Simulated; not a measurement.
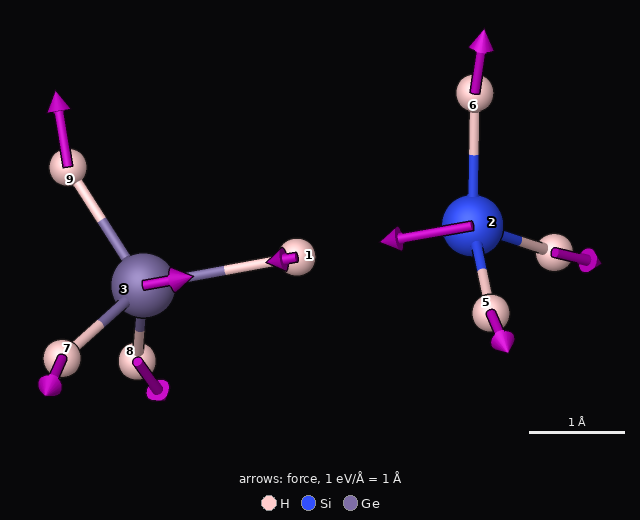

Starting geometry of GeSiH₇ (multiplicity 2) with the computed forces as purple arrows. A ball-and-stick model, seen at a tilt.

The reaction that was planned forms H1–Ge3 and breaks H1–Si2 (atoms numbered from 1 in input order).

Theory: UKS PBE0-D4/def2-SVP.

The input:
```yaml
crystal:
  periodic: [false, false, false]
  atoms:
    - {symbol: H, position_ang: [-0.007200, -0.009600, -0.032600]}
    - {symbol: Si, position_ang: [0.186700, 0.309600, 1.918500]}
    - {symbol: Ge, position_ang: [-0.171300, -0.282200, -1.740500]}
    - {symbol: H, position_ang: [-0.178100, 1.702300, 2.120200]}
    - {symbol: H, position_ang: [1.582700, 0.033300, 2.216800]}
    - {symbol: H, position_ang: [-0.730900, -0.621800, 2.554500]}
    - {symbol: H, position_ang: [0.962400, -1.060600, -2.348500]}
    - {symbol: H, position_ang: [-0.240200, 0.978200, -2.557000]}
    - {symbol: H, position_ang: [-1.404200, -1.049200, -2.131400]}
basis:
  gaussian: {orbitals: def2-SVP}
magnetization: {spin_polarized: true, initial_magnetization: 1}
hamiltonian: {xc: pbe0, dispersion: d4}
relax: {f_tol: 0.04, max_steps: 150, escape_saddle: false, constraints: [{distance: [0, 2]}, {distance: [0, 1]}]}
```

Command:
```bash
dft run in.yaml --threads 4 --pin off --events-out ev --progress --plain --max-ram 9574MiB
```

Is this structure relaxed? If not, where do the atoms go?

Answer. It isn't relaxed: the largest force vector, on Si2, is 1.07 eV/Å. The final displacements follow the starting forces only in part (cosine between the two patterns 0.67). The energy falls by 0.164 eV in 2 geometry steps. The largest force component left free by the constraints goes from 0.84 to 0.019 eV/Å. The largest move after the best rigid fit is that of H9, 0.094 Å. Largest moves by element: H 0.094 Å, Ge 0.065 Å, Si 0.065 Å. Among the contacts that change: Si2–H4 1.454 → 1.496 Å, Ge3–H7 1.504 → 1.540 Å. Bond angles that change, for instance: H7–Ge3–H8 104.4° → 109.7°, H1–Ge3–H7 114.0° → 109.2°, H4–Si2–H5 113.2° → 110.5°.

The PBE0-D4/def2-SVP run behind this (9 atoms in its input) needed 5 s (wall time) on 4 threads of Arm Neoverse V2. The host was shared, so the time is rough. The program was a development build.
